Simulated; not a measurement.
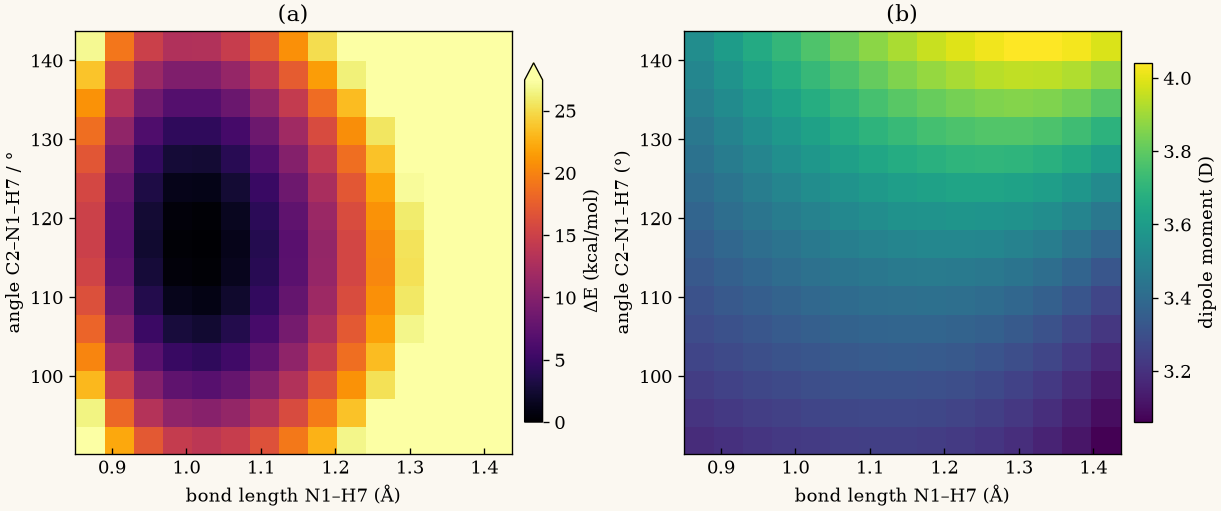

C2H2BrNSe, SMILES NC1=C(Br)[Se]1. 
- The first coordinate is: bond length N1–H7; the second: angle C2–N1–H7.
- Nothing is relaxed (all other coordinates rigid).
- The grid has 15 × 15 points.
- Points are written as (first, second).
- Energies: kcal/mol, counted from the lowest grid point.
- Theory: RKS PBE0-D4/def2-SVP.

Panel (a) is the energy and panel (b) the computed dipole moment on the same grid.

The picture shows one coloured cell a grid point, one colour for all values above the top of the scale.

How does the dipole moment vary over the map, and what is it at the lowest grid point?

Answer. Leaving out the highest fifth of the energies, it runs from 3.18 D at (0.870 Å, 91.9°) to 3.99 D at (1.222 Å, 141.9°). At the lowest grid point, (1.027 Å, 116.9°), it is 3.46 D.

Cost: the run behind this (7 atoms in its input) took 24 min on one thread of Arm Neoverse V2. The host was shared, and the program was a development build.
